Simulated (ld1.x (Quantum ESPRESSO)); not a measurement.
**Pseudopotential generation for caesium: TM, BLYP**

Aim: build the potential from the settings below, then test how well it stands in for the atom: other configurations, scattering, ghost states and the plane-wave cutoff that it needs.

Method: ld1.x (Quantum ESPRESSO) 7.5, BLYP, scalar-relativistic.

## Step 1: Settings

The settings as typed:

```
element                 : caesium (Cs, Z = 55)
type                    : norm-conserving Troullier–Martins (Kleinman–Bylander form)
frozen core             : [Kr] 4d10 5s2
valence charge          : 7
reference configuration : 5p6 5d0 6s1 6p0
partial waves           : 6s (bound): rc 4.20 bohr; 5d (bound, empty): rc 3.45 bohr; 5p (bound): rc 2.65 bohr
local potential         : the p channel
core correction         : a·sin(br)/r model core inside 2.60 bohr
```

An earlier all-electron run gives the scale for the radii.

All-electron outer shells of the reference configuration (BLYP, scalar-relativistic, ld1.x):

```
shell  level (eV)  outermost node (bohr)  outermost maximum (bohr)
   4d      -73.95                   0.33                      0.72
   5s      -26.50                   0.82                      1.54
   5p      -13.25                   0.89                      1.79
   6s       -2.02                   2.11                      4.68
   6p       -0.63                   2.62                      6.81
   5d       -0.28                   1.06                      3.64
```

## Step 2: Generation

File Cs.in:

```
 &input
   title='Cs', zed=55., rel=1, dft='BLYP', iswitch=3,
   config='[Xe] 5d0 6s1 6p0',
   nld=3, rlderiv=4.55, eminld=-3.0, emaxld=5.0, deld=0.02
 /
 &inputp
   pseudotype=2, tm=.true., lloc=1,
   nlcc=.true., rcore=2.60,
   file_pseudopw='Cs.UPF', file_wfcaegen='ae.wfc', file_wfcncgen='nc.wfc', file_beta='beta', file_chi='chi'
 /
3
6S  1  0   1.00   0.00  4.20  4.20  0.0
5D  3  2   0.00   0.00  3.45  3.45  0.0
5P  2  1   6.00   0.00  2.65  2.65  0.0
 &test
   configts(1)='5p6 5d0 6s1 6p0'
 /
```

On the command line:

```sh
$ ld1.x < Cs.in > Cs.out
```

What the program wrote to Cs.out (without the banner and most projector matrices):

```text
     Program LD1 v.7.5
     --------------------------- All-electron run ----------------------------

     Cs
     scalar relativistic calculation

     atomic number is 55.00
     dft =BLYP   lsd =0 sic =0 latt =0  beta=0.20 tr2=1.0E-14
     Exchange-correlation= BLYP
                           (   1   3   1   3   0   0   0)
     mesh =1251 r(mesh) = 101.25750 a.u. xmin = -7.00 dx = 0.01250
     1 Ry =  13.60569312 eV, c = 137.03599908

     n l     nl                  e(Ry)          e(Ha)          e(eV)
     1 0     1S 1( 2.00)     -2631.6184     -1315.8092    -35804.9924
     2 0     2S 1( 2.00)      -412.7827      -206.3913     -5616.1941
     2 1     2P 1( 6.00)      -370.3021      -185.1511     -5038.2171
     3 0     3S 1( 2.00)       -85.7813       -42.8906     -1167.1134
     3 1     3P 1( 6.00)       -72.1142       -36.0571      -981.1635
     4 0     4S 1( 2.00)       -16.1614        -8.0807      -219.8865
     4 1     4P 1( 6.00)       -11.7918        -5.8959      -160.4362
     3 2     3D 1(10.00)       -52.0489       -26.0244      -708.1608
     5 0     5S 1( 2.00)        -1.9479        -0.9739       -26.5023
     5 1     5P 1( 6.00)        -0.9740        -0.4870       -13.2524
     4 2     4D 1(10.00)        -5.4350        -2.7175       -73.9475
     5 2     5D 1( 0.00)        -0.0208        -0.0104        -0.2834
     6 0     6S 1( 1.00)        -0.1482        -0.0741        -2.0159
     6 1     6P 1( 0.00)        -0.0466        -0.0233        -0.6343

     final scf error:  9.5E-15 reached in  25 iterations

     Etot =  -15575.266777 Ry,   -7787.633388 Ha, -211912.300074 eV

     Ekin =   16411.494723 Ry,    8205.747361 Ha,  223289.760887 eV
     Encl =  -37690.450007 Ry,  -18845.225003 Ha, -512804.696460 eV
     Eh   =    6089.067858 Ry,    3044.533929 Ha,   82845.988684 eV
     Exc  =    -385.379351 Ry,    -192.689675 Ha,   -5243.353185 eV

     normalization and overlap integrals

     s(1S/1S) =  1.000000  <r> =   0.0261  <r2> =    0.0009  r(max) =   0.0169
     s(2S/2S) =  1.000000  <r> =   0.1121  <r2> =    0.0148  r(max) =   0.0947
     s(2P/2P) =  1.000000  <r> =   0.0982  <r2> =    0.0118  r(max) =   0.0765
     s(3S/3S) =  1.000000  <r> =   0.2991  <r2> =    0.1022  r(max) =   0.2739
     s(3P/3P) =  1.000000  <r> =   0.2971  <r2> =    0.1023  r(max) =   0.2672
     s(4S/4S) =  1.000000  <r> =   0.6947  <r2> =    0.5448  r(max) =   0.6409
     s(4P/4P) =  1.000000  <r> =   0.7395  <r2> =    0.6224  r(max) =   0.6738
     s(3D/3D) =  1.000000  <r> =   0.2736  <r2> =    0.0884  r(max) =   0.2215
     s(5S/5S) =  1.000000  <r> =   1.7389  <r2> =    3.4128  r(max) =   1.5375
     s(5P/5P) =  1.000000  <r> =   2.0931  <r2> =    5.0145  r(max) =   1.7863
     s(4D/4D) =  1.000000  <r> =   0.8370  <r2> =    0.8160  r(max) =   0.7172
     s(5D/5D) =  1.000000  <r> =   6.5669  <r2> =   57.7046  r(max) =   3.6425
     s(6S/6S) =  1.000000  <r> =   5.6148  <r2> =   36.1045  r(max) =   4.6770
     s(6P/6P) =  1.000000  <r> =   8.3883  <r2> =   81.7026  r(max) =   6.8051

     ------------------------ End of All-electron run ------------------------

     --------------------- Generating NC pseudopotential ---------------------

      Generating local pot.: lloc=1, matching radius rcloc =   2.6500

      Computing core charge for nlcc:

       r > 2.63 : true rho core
       r < 2.63 : rho core = a sin(br)/r    a=   0.35  b=   1.04

      Integrated core pseudo-charge :   1.10

      Wfc   6S  rcut= 4.232  Using Troullier-Martins method

      Wfc   5D  rcut= 3.465  Using Troullier-Martins method

     ------------------- End of pseudopotential generation -------------------

     [... the all-electron block is printed once more ...]


     Computing logarithmic derivative in   4.53324

       Warning: n=3, l=1 expected 1 nodes, found 0
       Setting wfc to zero for this iteration
       (This warning will only be printed once per wavefunction)

     Computing logarithmic derivative in   4.53324
     Computing the partial wave expansion
     R is outside the sphere for l=    0 j= 0.00
       no projector for channel:   1
     R is outside the sphere for l=    2 j= 0.00

     ---------------------- Testing the pseudopotential ----------------------

     Cs
     scalar relativistic calculation

     atomic number is 55.00   valence charge is  7.00
     dft =BLYP   lsd =0 sic =0 latt =0  beta=0.20 tr2=1.0E-14
     mesh =1251 r(mesh) = 101.25750 xmin = -7.00 dx = 0.01250

     n l     nl             e AE (Ry)        e PS (Ry)    De AE-PS (Ry)
     2 1     5P   1( 6.00)       -0.97403       -0.97403        0.00000
     3 2     5D   1( 0.00)       -0.02083       -0.02083       -0.00000
     1 0     6S   1( 1.00)       -0.14817       -0.14817        0.00000
     3 1     6P   1( 0.00)       -0.04662       -0.04662        0.00000

     eps = 8.4E-15  iter = 20

     Etot =  -15575.266777 Ry,   -7787.633388 Ha, -211912.300074 eV
     Etotps =   -23.593373 Ry,     -11.796687 Ha,    -321.004194 eV

     Ekin =       7.884603 Ry,       3.942302 Ha,     107.275492 eV
     Encl =     -44.627934 Ry,     -22.313967 Ha,    -607.193975 eV
     Ehrt =      18.086669 Ry,       9.043334 Ha,     246.081663 eV
     Ecxc =      -5.059264 Ry,      -2.529632 Ha,     -68.834797 eV
     (Ecc =      -0.459437 Ry,      -0.229719 Ha,      -6.250963 eV)
     Epseu=       0.122553 Ry,       0.061277 Ha,       1.667423 eV

     ---------------------- End of pseudopotential test ----------------------
```

It took 1.8 s on 1 thread, shared host. (Generation and the later configuration tests together.)

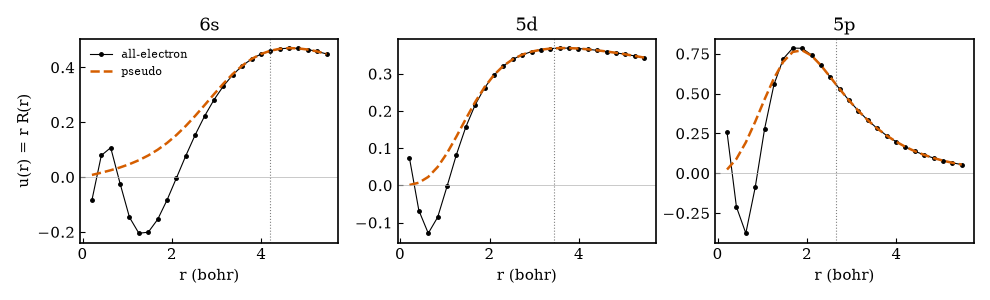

Bound waves of the atom and their pseudo partners (6s, 5d, 5p), with the matching radii dotted. The curves join 26 sampled radii, too few to resolve the innermost nodes.

## Step 3: Configuration tests

File Cs.test.in:

```
 &input
   title='Cs', zed=55., rel=1, dft='BLYP', iswitch=2,
   config='[Xe] 5d0 6s1 6p0'
 /
 &test
   file_pseudo='Cs.UPF', nconf=7,
   configts(1)='5p6 5d0 6s1 6p0',
   configts(2)='5p6 5d0 6s0 6p0',
   configts(3)='5p6 5d0 6s0.5 6p0',
   configts(4)='5p6 5d0 6s0 6p1',
   configts(5)='5p6 5d0.5 6s0.5 6p0',
   configts(6)='5p6 5d1 6s0 6p0',
   configts(7)='5p5 5d0 6s1 6p0'
 /
```

On the command line:

```sh
$ ld1.x < Cs.test.in > Cs.test.out
```

Cs.test.out, the pseudopotential blocks, each with the warnings that came before it:

```text
     Warning: n=3, l=1 expected 1 nodes, found 0
     ---------------------- Testing the pseudopotential ----------------------

     Cs
     scalar relativistic calculation

     atomic number is 55.00   valence charge is  7.00
     dft =BLYP   lsd =0 sic =0 latt =0  beta=0.20 tr2=1.0E-14
     mesh =1251 r(mesh) = 101.25750 xmin = -7.00 dx = 0.01250

     n l     nl             e AE (Ry)        e PS (Ry)    De AE-PS (Ry)
     2 1     5P   1( 6.00)       -0.97403       -0.97403        0.00000
     3 2     5D   1( 0.00)       -0.02083       -0.02083       -0.00000
     1 0     6S   1( 1.00)       -0.14817       -0.14817        0.00000
     3 1     6P   1( 0.00)       -0.04662       -0.04662        0.00000

     eps = 9.8E-15  iter = 21

     Etot =  -15575.266777 Ry,   -7787.633388 Ha, -211912.300074 eV
     Etotps =   -23.593371 Ry,     -11.796686 Ha,    -321.004167 eV

     Ekin =       7.884605 Ry,       3.942303 Ha,     107.275518 eV
     Encl =     -44.627934 Ry,     -22.313967 Ha,    -607.193970 eV
     Ehrt =      18.086668 Ry,       9.043334 Ha,     246.081659 eV
     Ecxc =      -5.059264 Ry,      -2.529632 Ha,     -68.834796 eV
     (Ecc =      -0.459437 Ry,      -0.229719 Ha,      -6.250963 eV)
     Epseu=       0.122553 Ry,       0.061277 Ha,       1.667423 eV

     ---------------------- End of pseudopotential test ----------------------

     ---------------------- Testing the pseudopotential ----------------------

     Cs
     [...]
     n l     nl             e AE (Ry)        e PS (Ry)    De AE-PS (Ry)
     2 1     5P   1( 6.00)       -1.35745       -1.35405       -0.00341
     3 2     5D   1( 0.00)       -0.32383       -0.32327       -0.00056
     1 0     6S   1( 0.00)       -0.42555       -0.42534       -0.00021
     3 1     6P   1( 0.00)       -0.26286       -0.26286        0.00000

     eps = 5.7E-15  iter = 23

     Etot =  -15574.981358 Ry,   -7787.490679 Ha, -211908.416752 eV
     Etotps =   -23.307961 Ry,     -11.653980 Ha,    -317.120964 eV
     dEtot_ae =       0.285419 Ry
     dEtot_ps =       0.285410 Ry,   Delta E=       0.000009 Ry

     [...]
     ---------------------- End of pseudopotential test ----------------------

     ---------------------- Testing the pseudopotential ----------------------

     Cs
     [...]
     n l     nl             e AE (Ry)        e PS (Ry)    De AE-PS (Ry)
     2 1     5P   1( 6.00)       -1.15385       -1.15286       -0.00099
     3 2     5D   1( 0.00)       -0.16104       -0.16100       -0.00004
     1 0     6S   1( 0.50)       -0.28397       -0.28399        0.00003
     3 1     6P   1( 0.00)       -0.15527       -0.15527        0.00000

     eps = 4.2E-15  iter = 22

     Etot =  -15575.159333 Ry,   -7787.579667 Ha, -211910.838227 eV
     Etotps =   -23.485916 Ry,     -11.742958 Ha,    -319.542161 eV
     dEtot_ae =       0.107444 Ry
     dEtot_ps =       0.107455 Ry,   Delta E=      -0.000012 Ry

     [...]
     ---------------------- End of pseudopotential test ----------------------

     BEWARE! Errors in PS-KS equations
     Warning: n=1, l=0 expected 0 nodes, found 1
     ---------------------- Testing the pseudopotential ----------------------

     Cs
     [...]
     n l     nl             e AE (Ry)        e PS (Ry)    De AE-PS (Ry)
     2 1     5P   1( 6.00)       -1.06505       -1.35405        0.28899  !
     3 2     5D   1( 0.00)       -0.07479       -0.09723        0.02244  !
     1 0     6S   1( 0.00)       -0.19685       -0.19685        0.00000
     3 1     6P   1( 1.00)       -0.08376       -0.08376        0.00000

     eps = 2.3E-15  iter = 19

     Etot =  -15575.159358 Ry,   -7787.579679 Ha, -211910.838561 eV
     Etotps =   -23.391723 Ry,     -11.695862 Ha,    -318.260610 eV
     dEtot_ae =       0.107419 Ry
     dEtot_ps =       0.201648 Ry,   Delta E=      -0.094228 Ry

     [...]
     ---------------------- End of pseudopotential test ----------------------

     ---------------------- Testing the pseudopotential ----------------------

     Cs
     [...]
     n l     nl             e AE (Ry)        e PS (Ry)    De AE-PS (Ry)
     2 1     5P   1( 6.00)       -0.98094       -0.97933       -0.00161
     3 2     5D   1( 0.50)       -0.02907       -0.02904       -0.00003
     1 0     6S   1( 0.50)       -0.15561       -0.15578        0.00017
     3 1     6P   1( 0.00)       -0.05478       -0.05478        0.00000

     eps = 9.7E-15  iter = 31

     Etot =  -15575.203396 Ry,   -7787.601698 Ha, -211911.437731 eV
     Etotps =   -23.529902 Ry,     -11.764951 Ha,    -320.140623 eV
     dEtot_ae =       0.063381 Ry
     dEtot_ps =       0.063469 Ry,   Delta E=      -0.000088 Ry

     [...]
     ---------------------- End of pseudopotential test ----------------------

     ---------------------- Testing the pseudopotential ----------------------

     Cs
     [...]
     n l     nl             e AE (Ry)        e PS (Ry)    De AE-PS (Ry)
     2 1     5P   1( 6.00)       -0.98685       -0.98390       -0.00295
     3 2     5D   1( 1.00)       -0.03583       -0.03587        0.00004
     1 0     6S   1( 0.00)       -0.16190       -0.16236        0.00046
     3 1     6P   1( 0.00)       -0.06136       -0.06136        0.00000

     eps = 8.1E-15  iter = 24

     Etot =  -15575.140276 Ry,   -7787.570138 Ha, -211910.578940 eV
     Etotps =   -23.466589 Ry,     -11.733295 Ha,    -319.279213 eV
     dEtot_ae =       0.126501 Ry
     dEtot_ps =       0.126782 Ry,   Delta E=      -0.000281 Ry

     [...]
     ---------------------- End of pseudopotential test ----------------------

     BEWARE! Errors in PS-KS equations
     Warning: n=3, l=2 expected 0 nodes, found 1
     ---------------------- Testing the pseudopotential ----------------------

     Cs
     [...]
     n l     nl             e AE (Ry)        e PS (Ry)    De AE-PS (Ry)
     2 1     5P   1( 5.00)       -1.63289       -2.10230        0.46940  !
     3 2     5D   1( 0.00)       -0.48684       -0.63290        0.14605  !
     1 0     6S   1( 1.00)       -0.53866       -0.53866        0.00000
     3 1     6P   1( 0.00)       -0.35382       -0.35382        0.00000

     eps = 7.1E-15  iter = 29

     Etot =  -15573.971902 Ry,   -7786.985951 Ha, -211894.682408 eV
     Etotps =   -22.123364 Ry,     -11.061682 Ha,    -301.003701 eV
     dEtot_ae =       1.294875 Ry
     dEtot_ps =       1.470007 Ry,   Delta E=      -0.175133 Ry

     [...]
     ---------------------- End of pseudopotential test ----------------------
```

2 tests gave no usable energy difference (5p6 5d0 6s0 6p1; 5p5 5d0 6s1 6p0).

Excitation and ionisation energies from 5p6 5d0 6s1 6p0, with the error of the potential.

```csv
valence configuration,charge,ΔE all-electron (eV),error AE − PS (meV)
5p6 5d0 6s0 6p0,+1,3.883,+0.1
5p6 5d0 6s0.5 6p0,+0.5,1.462,-0.2
5p6 5d0.5 6s0.5 6p0,0,0.862,-1.2
5p6 5d1 6s0 6p0,0,1.721,-3.8
```

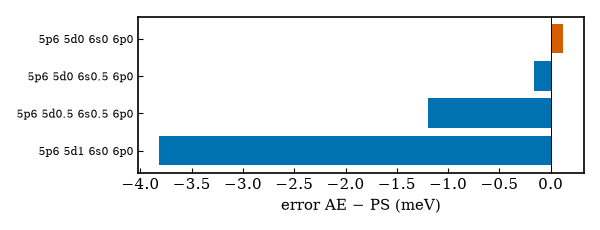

Error of the potential in each test configuration.

## Step 4: Does it scatter like the atom?

Taken from the files of the generation run. The phase is arctan(r·u′/u) with u = r·R, unwrapped, with energies in Ry. A pole is an energy at which the radial function vanishes at the test radius. The pseudo phase is shifted by a multiple of π to meet the all-electron one at the reference energy. Levels narrower than the energy grid can be missing from the poles. n/a: a narrow level or a reset projector energy made the automatic matching unsafe. The last column is the largest difference on the grid between −1 and +1 Ry.

| channel | radius (bohr) | reference (Ry) | poles AE | poles PS | window around the reference with phases within 0.05 rad (Ry) | largest difference near zero (rad) |
| --- | --- | --- | --- | --- | --- | --- |
| s | 4.53 | -0.15 | 0.71, 3.85 | 0.69, 2.77 | n/a | n/a |
| p | 4.53 | -0.97 | -0.94, 1.30, 4.60 | -0.94, 1.22, 4.08 | below 0.1 | 0.079 |
| d | 4.53 | -0.02 | 0.33, 2.46 | 0.33, 2.41 | below 1.1 | 0.006 |

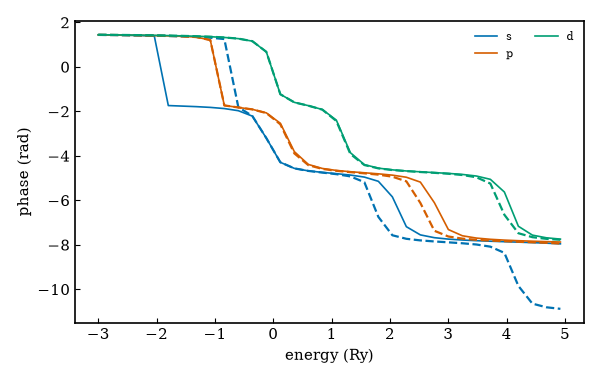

All-electron (solid) and pseudo (dashed) phases against energy.

## Step 5: Plane-wave convergence, by spherical Bessel functions

This step uses the generator's waves and projectors in a separate script. Basis: spherical Bessel functions vanishing at 20 bohr, q² up to the cutoff; potential fixed at the reference.

All-electron valence levels (Ry): 6s -0.1482, 5d -0.0208, 5p -0.9740, 6p -0.0466. The lowest levels of each channel (Ry) by cutoff; the last column sums, over occupied levels, occupation times the distance from the level at 400 Ry. A positive value at high cutoff is not a bound level.

| cutoff (Ry) | s #1 | s #2 | d #1 | p #1 | p #2 | f #1 | Σ f·Δε (mRy) |
| --- | --- | --- | --- | --- | --- | --- | --- |
| 8 | -0.6070 | -0.1481 | -0.0196 | -0.9690 | -0.0462 | 0.0766 | 30.4 |
| 10 | -0.6089 | -0.1482 | -0.0200 | -0.9691 | -0.0462 | 0.0766 | 29.3 |
| 15 | -0.6137 | -0.1482 | -0.0200 | -0.9730 | -0.0463 | 0.0766 | 5.9 |
| 18 | -0.6144 | -0.1482 | -0.0200 | -0.9738 | -0.0464 | 0.0766 | 1.7 |
| 21 | -0.6145 | -0.1482 | -0.0200 | -0.9739 | -0.0464 | 0.0766 | 0.9 |
| 25 | -0.6145 | -0.1482 | -0.0200 | -0.9739 | -0.0464 | 0.0766 | 0.8 |
| 30 | -0.6146 | -0.1482 | -0.0200 | -0.9740 | -0.0464 | 0.0766 | 0.2 |
| 400 | -0.6147 | -0.1482 | -0.0200 | -0.9740 | -0.0464 | 0.0766 | 0.0 |

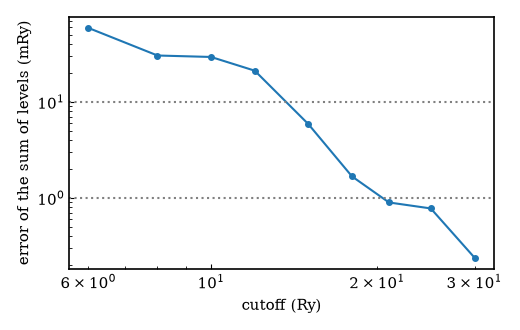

Occupation-weighted error of the valence levels against the cutoff; the dotted lines mark 10 and 1 mRy.

The sum stays within 10 mRy from 15 Ry and within 1 mRy from 21 Ry. The sum leaves out empty levels, which can need more. Ghost test: ghost state, bound below the all-electron valence or empty levels of the same l: s at -8.4 eV.

## Step 6: Summary of results

| quantity | value |
| --- | --- |
| cutoffs for 10 and 1 mRy, occupied levels | 15 Ry and 21 Ry |
| bound ghosts | s at -8.36 eV |
| largest test error (AE − PS) | -3.8 meV, for 5p6 5d1 6s0 6p0 (2 tests unsolved) |
| largest phase difference near zero energy, channels read | 0.079 rad |

In words: It has a bound ghost (s), a state that the atom doesn't have, and that rules the file out. By total energies transferability is very good where solved: the largest error is 3.8 meV on 1.7 eV, for 5p6 5d1 6s0 6p0. Atomic tests can pass in spite of a ghost, since they solve only for the levels asked. Of the tests 2 gave no usable energy difference, which is a warning in itself. It counts as soft on the atom at that tolerance, with 15 Ry needed at the looser tolerance. The slowest occupied level is 5p: taken alone it needs 15 Ry to come within 1 mRy, against 6 Ry or less for 6s. Of the channels read, p scatters worst near zero energy, by up to 0.08 rad.
